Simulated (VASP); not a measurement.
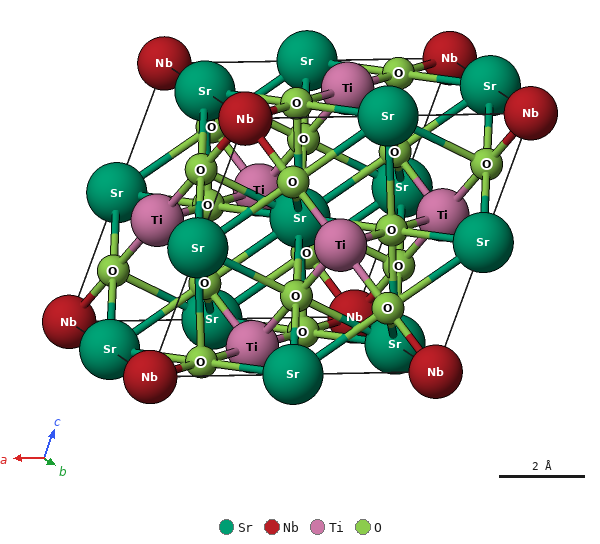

**Figure 1.** The input geometry (ball-and-stick view of the cell of the calculation, seen at an oblique angle). An atom can appear more than once, as a periodic image.

**Band-structure run of Sr4Ti3NbO12 (part 1 of 6)**

The run: band-structure run of Sr4Ti3NbO12 (Im-3m, 20 atoms in the cell). Method and program: Kohn-Sham DFT of a periodic cell, PBEsol, spin-orbit coupling, VASP PAW PBE potentials, recommended, no spin polarisation (VASP 6.6.1).

The structure was built on a prototype by a generator; it need not be a known phase. The run did not end well.

### OSZICAR
```
N       E                     dE             d eps       ncg     rms          rms(c)
DAV:   1     0.209215546604E+04    0.20922E+04   -0.81529E+04  3088   0.181E+03
DAV:   2     0.241370183966E+03   -0.18508E+04   -0.17535E+04  3104   0.559E+02
DAV:   3    -0.169056802893E+03   -0.41043E+03   -0.39629E+03  4287   0.242E+02
DAV:   4    -0.201363815143E+03   -0.32307E+02   -0.32111E+02  4368   0.748E+01
DAV:   5    -0.203920945274E+03   -0.25571E+01   -0.25490E+01  5600   0.185E+01    0.587E+01
RMM:   6    -0.168626665893E+03    0.35294E+02   -0.18142E+02  4443   0.430E+01    0.306E+01
RMM:   7    -0.169247870546E+03   -0.62120E+00   -0.20868E+01  5158   0.169E+01    0.240E+01
RMM:   8    -0.169352260734E+03   -0.10439E+00   -0.60457E+00  5345   0.744E+00    0.106E+01
RMM:   9    -0.169574982465E+03   -0.22272E+00   -0.22875E+00  5411   0.515E+00    0.298E+00
RMM:  10    -0.169622756824E+03   -0.47774E-01   -0.13768E+00  5829   0.327E+00    0.147E+00
[... 71 further cycles ...]
DAV:   2    -0.460730173903E+04   -0.70524E+04     1544
DAV:   3    -0.595026257177E+04   -0.13430E+04     2218
DAV:   4    -0.612149803813E+04   -0.17124E+03     2464
DAV:   5    -0.613294002172E+04   -0.11442E+02     2520
DAV:   6    -0.613343407650E+04   -0.49405E+00     2536
DAV:   7    -0.613347484347E+04   -0.40767E-01     2720
DAV:   8    -0.613347635834E+04   -0.15149E-02     2280
DAV:   9    -0.613347651396E+04   -0.15562E-03     2648
DAV:  10    -0.613347652058E+04   -0.66112E-05     2064
DAV:  11    -0.613347652102E+04   -0.44603E-06     1360
```

### Parts of OUTCAR
```
EDIFF = 1E-6
   ENCUT = 520
   GGA = PS
   ISIF = 2
   ISMEAR = 0
   LASPH = T
   LNONCOLLINEAR = T
   LORBIT = 11
   LREAL = F
   LSORBIT = T
   NELM = 80
   PREC = Accurate

 ion  position               nearest neighbor table
   1  0.500  0.500  0.500-  10 2.78  11 2.78  14 2.78  16 2.78  19 2.78  20 2.78  18 2.78  15 2.78
                            12 2.78  17 2.78  13 2.78   9 2.78   5 3.40   6 3.40   6 3.40   7 3.40
   2  0.000  0.000  0.500-  11 2.78  16 2.78  19 2.78  20 2.78  14 2.78  10 2.78  17 2.78  12 2.78
                            13 2.78  18 2.78  15 2.78   9 2.78   5 3.40   5 3.40   6 3.40   8 3.40
   3  0.000  0.500  0.000-  10 2.78  14 2.78  16 2.78  20 2.78  19 2.78  11 2.78  17 2.78  18 2.78
                            13 2.78   9 2.78  15 2.78  12 2.78   5 3.40   8 3.40   6 3.40   5 3.40
   4  0.500  0.000  0.000-  10 2.78  11 2.78  14 2.78  19 2.78  20 2.78  16 2.78  17 2.78  18 2.78
                            13 2.78   9 2.78  15 2.78  12 2.78   5 3.40   7 3.40   6 3.40   6 3.40
   5  0.000  0.000  0.000-   9 1.97  12 1.97  13 1.97  15 1.97  17 1.97  18 1.97   3 3.40   4 3.40
                             1 3.40   2 3.40   2 3.40   3 3.40   4 3.40   1 3.40
   6  0.500  0.500  0.000-  17 1.96  18 1.96  14 1.96  16 1.96  10 1.96  11 1.96   3 3.40   4 3.40
                             1 3.40   2 3.40   1 3.40   4 3.40   3 3.40   2 3.40
   7  0.500  0.000  0.500-  13 1.96  15 1.96  10 1.96  11 1.96  19 1.96  20 1.96   3 3.40   4 3.40
                             1 3.40   2 3.40   4 3.40   1 3.40   2 3.40   3 3.40
   8  0.000  0.500  0.500-   9 1.96  12 1.96  14 1.96  16 1.96  19 1.96  20 1.96   3 3.40   4 3.40
                             1 3.40   2 3.40   3 3.40   2 3.40   1 3.40   4 3.40
   9  0.000  0.251  0.251-   8 1.96   5 1.97   3 2.78   1 2.78   2 2.78   4 2.78
  10  0.500  0.750  0.250-   6 1.96   7 1.96   4 2.78   1 2.78   2 2.78   3 2.78
  11  0.500  0.250  0.750-   6 1.96   7 1.96   4 2.78   1 2.78   3 2.78   2 2.78
  12  0.000  0.749  0.749-   8 1.96   5 1.97   4 2.78   2 2.78   3 2.78   1 2.78
  13  0.251  0.000  0.251-   7 1.96   5 1.97   4 2.78   1 2.78   2 2.78   3 2.78
  14  0.750  0.500  0.250-   6 1.96   8 1.96   3 2.78   1 2.78   2 2.78   4 2.78
  15  0.749  0.000  0.749-   7 1.96   5 1.97   4 2.78   2 2.78   3 2.78   1 2.78
  16  0.250  0.500  0.750-   6 1.96   8 1.96   4 2.78   1 2.78   3 2.78   2 2.78
  17  0.251  0.251  0.000-   6 1.96   5 1.97   4 2.78   1 2.78   3 2.78   2 2.78
  18  0.749  0.749  0.000-   6 1.96   5 1.97   4 2.78   2 2.78   3 2.78   1 2.78
  19  0.750  0.250  0.500-   7 1.96   8 1.96   3 2.78   1 2.78   2 2.78   4 2.78
  20  0.250  0.750  0.500-   7 1.96   8 1.96   4 2.78   1 2.78   2 2.78   3 2.78

  LATTYP: Found a body centered cubic cell.
 ALAT       =     7.8551120442

  Lattice vectors:

 A1 = (  -3.9275560221,   3.9275560221,   3.9275560221)
 A2 = (   3.9275560221,  -3.9275560221,   3.9275560221)
 A3 = (   3.9275560221,   3.9275560221,  -3.9275560221)

Analysis of symmetry for initial positions (statically):
=====================================================================
 Subroutine PRICEL returns:
 Original cell was already a primitive cell.

 Routine SETGRP: Setting up the symmetry group for a
 body centered cubic supercell.

 Subroutine GETGRP returns: Found 48 space group operations
 (whereof 48 operations were pure point group operations)
 out of a pool of 48 trial point group operations.

The static configuration has the point symmetry O_h .

Analysis of symmetry for dynamics (positions and initial velocities):
=====================================================================
 Subroutine PRICEL returns:
 Original cell was already a primitive cell.

 Routine SETGRP: Setting up the symmetry group for a
 body centered cubic supercell.

 Subroutine GETGRP returns: Found 48 space group operations
 (whereof 48 operations were pure point group operations)
 out of a pool of 48 trial point group operations.

The dynamic configuration has the point symmetry O_h .

Analysis of structural, dynamic, and magnetic symmetry:
=====================================================================
 Subroutine PRICEL returns:
 Original cell was already a primitive cell.

 Routine SETGRP: Setting up the symmetry group for a
 body centered cubic supercell.

 Subroutine GETGRP returns: Found 48 space group operations
 (whereof 48 operations were pure point group operations)
 out of a pool of 48 trial point group operations.

The overall configuration has the point symmetry O_h .

 Subroutine INISYM returns: Found 48 space group operations
 (whereof 48 operations are pure point group operations),
 and found     1 'primitive' translations

----------------------------------------------------------------------------------------

                                     Primitive cell

  volume of cell :     242.3411

  direct lattice vectors                    reciprocal lattice vectors
    -3.927556022  3.927556022  3.927556022     0.000000000  0.127305632  0.127305632
     3.927556022 -3.927556022  3.927556022     0.127305632  0.000000000  0.127305632
     3.927556022  3.927556022 -3.927556022     0.127305632  0.127305632  0.000000000

  length of vectors
     6.802726580  6.802726580  6.802726580     0.180037351  0.180037351  0.180037351

  position of ions in fractional coordinates (direct lattice)
     0.500000000  0.500000000  0.500000000
     0.000000000  0.000000000  0.500000000
     0.000000000  0.500000000  0.000000000
     0.500000000  0.000000000  0.000000000
     0.000000000  0.000000000  0.000000000
     0.500000000  0.500000000  0.000000000
     0.500000000  0.000000000  0.500000000
     0.000000000  0.500000000  0.500000000
     0.000000000  0.250793501  0.250793501
     0.500000000  0.750000000  0.250000000
     0.500000000  0.250000000  0.750000000
     0.000000000  0.749206499  0.749206499
     0.250793501  0.000000000  0.250793501
     0.750000000  0.500000000  0.250000000
     0.749206499  0.000000000  0.749206499
     0.250000000  0.500000000  0.750000000
     0.250793501  0.250793501  0.000000000
     0.749206499  0.749206499  0.000000000
     0.750000000  0.250000000  0.500000000
     0.250000000  0.750000000  0.500000000

  ion indices of the primitive-cell ions
   primitive index   ion index
                 1           1
                 2           2
                 3           3
                 4           4
                 5           5
                 6           6
                 7           7
                 8           8
                 9           9
                10          10
                11          11
                12          12
                13          13
                14          14
                15          15
                16          16
                17          17
                18          18
                19          19
                20          20

----------------------------------------------------------------------------------------

 KPOINTS: k-points

Automatic generation of k-mesh.
 Grid dimensions read from file:
 generate k-points for:    4    4    4

 Generating k-lattice:

  Cartesian coordinates                     Fractional coordinates (reciprocal lattice)
     0.000000000  0.031826408  0.031826408     0.250000000  0.000000000  0.000000000
     0.031826408  0.000000000  0.031826408     0.000000000  0.250000000  0.000000000
     0.031826408  0.031826408  0.000000000     0.000000000  0.000000000  0.250000000

  Length of vectors
     0.045009338  0.045009338  0.045009338

  Shift w.r.t. Gamma in fractional coordinates (k-lattice)
     0.000000000  0.000000000  0.000000000

 Subroutine IBZKPT returns following result:
 ===========================================

 Found      8 irreducible k-points:

 Following reciprocal coordinates:
            Coordinates               Weight
  0.000000  0.000000  0.000000      1.000000
  0.250000  0.000000  0.000000     12.000000
  0.500000  0.000000  0.000000      6.000000
  0.250000  0.250000  0.000000     24.000000
  0.250000  0.250000  0.250000      2.000000
 -0.250000  0.250000  0.250000      6.000000
  0.500000  0.500000  0.250000     12.000000
  0.500000  0.500000  0.500000      1.000000
   k-points           NKPTS =      8   k-points in BZ     NKDIM =      8   number of bands    NBANDS=    193
   number of dos      NEDOS =    301   number of ions     NIONS =     20
   total plane-waves  NPLWV = 157464
   dimension x,y,z NGX =    54 NGY =   54 NGZ =   54
   dimension x,y,z NGXF=   108 NGYF=  108 NGZF=  108
   ions per type =               4   1   3  12
   NGX,Y,Z   is equivalent  to a cutoff of  13.20, 13.20, 13.20 a.u.
   NGXF,Y,Z  is equivalent  to a cutoff of  26.39, 26.39, 26.39 a.u.
 SYSTEM =  unknown system
   PREC   = accura    normal or accurate (medium, high low for compatibility)
   ISTART =      0    job   : 0-new  1-cont  2-samecut
   ICHARG =      2    charge: 1-file 2-atom 10-const
   ISPIN  =      1    spin polarized calculation?
   LNONCOLLINEAR =      T non collinear calculations
   LSORBIT =      T    spin-orbit coupling
   LASPH  =      T    aspherical Exc in radial PAW
   ENCUT  =  520.0 eV  38.22 Ry    6.18 a.u.  12.65 12.65 12.65*2*pi/ulx,y,z
   NELM   =     80;   NELMIN=  2; NELMDL= -5     # of ELM steps
   EDIFF  = 0.1E-05   stopping-criterion for ELM
   LREAL  =      F    real-space projection
   EDIFFG = 0.1E-04   stopping-criterion for IOM
   NSW    =      0    number of steps for IOM
   IBRION =     -1    ionic relax: 0-MD 1-quasi-New 2-CG
   NFREE  =      0    steps in history (QN), initial steepest desc. (CG)
   ISIF   =      2    stress and relaxation
   ISYM   =      2    0-nonsym 1-usesym 2-fastsym
   POTIM  = 0.5000    time-step for ionic-motion
   TEBEG  =    0.0;   TEEND  =   0.0 temperature during run
   PSTRESS=    0.0 pullay stress
   NELECT =     161.0000    total number of electrons
   NUPDOWN=      -1.0000    fix difference up-down
   EMIN   =  10.00;   EMAX   =-10.00  energy-range for DOS
   EFERMI =   0.00;   METHOD = LEGACY
   ISMEAR =     0;   SIGMA  =   0.03  broadening in eV -4-tet -1-fermi 0-gaus
   EFERMI_NEDOS =   21; number of points for ismear=-14 and -15
   IALGO  =     68    algorithm
   IMIX   =      4    mixing-type and parameters
     AMIX     =   0.40;   BMIX     =  1.00
     AMIX_MAG =   1.60;   BMIX_MAG =  1.00
  volume/ion in A,a.u.               =      12.12        81.77
  Fermi-wavevector in a.u.,A,eV,Ry     =   1.428481  2.699437 27.763468  2.040557
  Thomas-Fermi vector in A             =   2.548538
   LORBIT       =     11    0 simple, 1 ext, 2 COOP (PROOUT), +10 PAW based schemes
   GGA     = PS    functional components
   LHFCALC =     F    Hartree Fock is set to
   AEXX    =    0.0000 exact exchange contribution
   IVDW    =     0    specifies the selected vdW correction
   LEPSILON=     F    determine dielectric tensor
   LRPA    =     F    only Hartree local field effects (RPA)
 RMM-DIIS sequential band-by-band and
 Gauss-broadening in eV      SIGMA  =   0.03
  energy-cutoff  :      520.00
  volume of cell :      242.34
 maximum number of plane-waves:     13204
 NGX is ok and might be reduce to    54
   NGX = 25   NGY = 25   NGZ = 25

 number of electron     161.0000034 magnetization       0.0000000      0.0000000     -0.0000000

 number of electron     161.0000034 magnetization       0.0000000      0.0000000      0.0000000

 number of electron     161.0000034 magnetization      -0.0000000     -0.0000000     -0.0000000

 number of electron     161.0000034 magnetization      -0.0000000     -0.0000000      0.0000000

 Free energy of the ion-electron system (eV)
  ---------------------------------------------------
  ext. energy  EPLUGINS =         0.00000000
  ---------------------------------------------------
  free energy    TOTEN  =      -169.38715241 eV

  energy without entropy =     -169.38412949  energy(sigma->0) =     -169.38564095

 E-fermi :   6.6502     XC(G=0): -11.5231     alpha+bet :-14.1861

 val. band max:        6.6414675184   @ k =   0.2500   0.0000   0.0000
 cond. band min:       6.7048803180   @ k =   0.5000   0.5000   0.2500
 fundamental gap:      0.0634127997
 Fermi energy:         6.6501631180

 k-point     1 :       0.0000    0.0000    0.0000
  band No.  band energies     occupation
      1     -51.4821      1.00000
      2     -51.4821      1.00000
      3     -51.4798      1.00000
      4     -51.4798      1.00000
      5     -51.4798      1.00000
      6     -51.4798      1.00000
      7     -50.1594      1.00000
      8     -50.1594      1.00000
      9     -28.5737      1.00000
     10     -28.5737      1.00000
     11     -28.5333      1.00000
     12     -28.5333      1.00000
     13     -28.5333      1.00000
     14     -28.5333      1.00000
     15     -28.5333      1.00000
     16     -28.5333      1.00000
     17     -28.3345      1.00000
     18     -28.3345      1.00000
     19     -28.3345      1.00000
     20     -28.3345      1.00000
     21     -28.3073      1.00000
     22     -28.3073      1.00000
     23     -27.8271      1.00000
     24     -27.8271      1.00000
     25     -27.7163      1.00000
     26     -27.7163      1.00000
     27     -27.7163      1.00000
     28     -27.7163      1.00000
     29     -27.7019      1.00000
     30     -27.7019      1.00000
     31     -27.6721      1.00000
     32     -27.6721      1.00000
     33     -27.6403      1.00000
     34     -27.6403      1.00000
     35     -27.6403      1.00000
     36     -27.6403      1.00000
     37     -25.8391      1.00000
     38     -25.8391      1.00000
     39     -25.8391      1.00000
     40     -25.8391      1.00000
     41     -13.2597      1.00000
     42     -13.2597      1.00000
     43     -12.8759      1.00000
     44     -12.8759      1.00000
     45     -12.8759      1.00000
     46     -12.8759      1.00000
     47     -12.4474      1.00000
     48     -12.4474      1.00000
     49     -12.4474      1.00000
     50     -12.4474      1.00000
     51     -12.4007      1.00000
     52     -12.4007      1.00000
     53     -12.3732      1.00000
     54     -12.3732      1.00000
     55     -12.2766      1.00000
     56     -12.2766      1.00000
     57     -12.0786      1.00000
     58     -12.0786      1.00000
     59     -12.0786      1.00000
     60     -12.0786      1.00000
     61     -12.0142      1.00000
     62     -12.0142      1.00000
     63     -12.0142      1.00000
     64     -12.0142      1.00000
     65     -11.3449      1.00000
     66     -11.3449      1.00000
     67     -10.8888      1.00000
     68     -10.8888      1.00000
     69     -10.8888      1.00000
     70     -10.8888      1.00000
     71     -10.8419      1.00000
     72     -10.8419      1.00000
     73     -10.2363      1.00000
     74     -10.2363      1.00000
     75     -10.2363      1.00000
     76     -10.2363      1.00000
     77     -10.0175      1.00000
     78     -10.0175      1.00000
     79     -10.0175      1.00000
     80     -10.0175      1.00000
     81      -9.9870      1.00000
     82      -9.9870      1.00000
     83      -9.9499      1.00000
     84      -9.9499      1.00000
     85      -9.8208      1.00000
     86      -9.8208      1.00000
     87      -9.8208      1.00000
     88      -9.8208      1.00000
     89      -0.9465      1.00000
     90      -0.9465      1.00000
     91      -0.9465      1.00000
     92      -0.9465      1.00000
     93      -0.5052      1.00000
     94      -0.4902      1.00000
     95      -0.4599      1.00000
     96      -0.4631      1.00000
     97      -0.3937      1.00000
     98      -0.3138      1.00000
     99      -0.2521      1.00000
    100      -0.2660      1.00000
    101       0.1053      1.00000
    102       0.1053      1.00000
    103       0.1053      1.00000
    104       0.1053      1.00000
    105       0.3824      1.00000
    106       0.3824      1.00000
    107       1.1392      1.00000
    108       1.1432      1.00000
    109       1.1441      1.00000
    110       1.1444      1.00000
    111       1.1442      1.00000
    112       1.1463      1.00000
    113       1.3295      1.00000
    114       1.3295      1.00000
    115       1.3328      1.00000
    116       1.3328      1.00000
    117       1.3328      1.00000
    118       1.3328      1.00000
    119       1.3525      1.00000
    120       1.3525      1.00000
    121       1.4878      1.00000
    122       1.4878      1.00000
    123       1.4878      1.00000
    124       1.4878      1.00000
    125       2.3540      1.00000
    126       2.3540      1.00000
    127       2.3601      1.00000
    128       2.3601      1.00000
    129       2.3601      1.00000
    130       2.3601      1.00000
    131       2.3728      1.00000
    132       2.3728      1.00000
    133       2.3972      1.00000
    134       2.3972      1.00000
    135       2.3972      1.00000
    136       2.3972      1.00000
    137       2.6389      1.00000
    138       2.6389      1.00000
    139       2.6632      1.00000
    140       2.6632      1.00000
    141       2.6632      1.00000
    142       2.6632      1.00000
    143       3.0840      1.00000
    144       3.0840      1.00000
    145       3.0840      1.00000
    146       3.0840      1.00000
    147       3.0926      1.00000
    148       3.0926      1.00000
    149       3.7662      1.00000
    150       3.7662      1.00000
    151       3.8335      1.00000
    152       3.8335      1.00000
    153       3.8335      1.00000
    154       3.8336      1.00000
```

The PBEsol band structure with spin-orbit coupling behind this (20 atoms in its input) lasted 53 min of wall time on 4 MPI ranks of Intel Xeon Platinum 8375C (Ice Lake). The command was `mpirun -np 4 vasp_ncl > vasp.out`. The host was shared, so the time is rough.
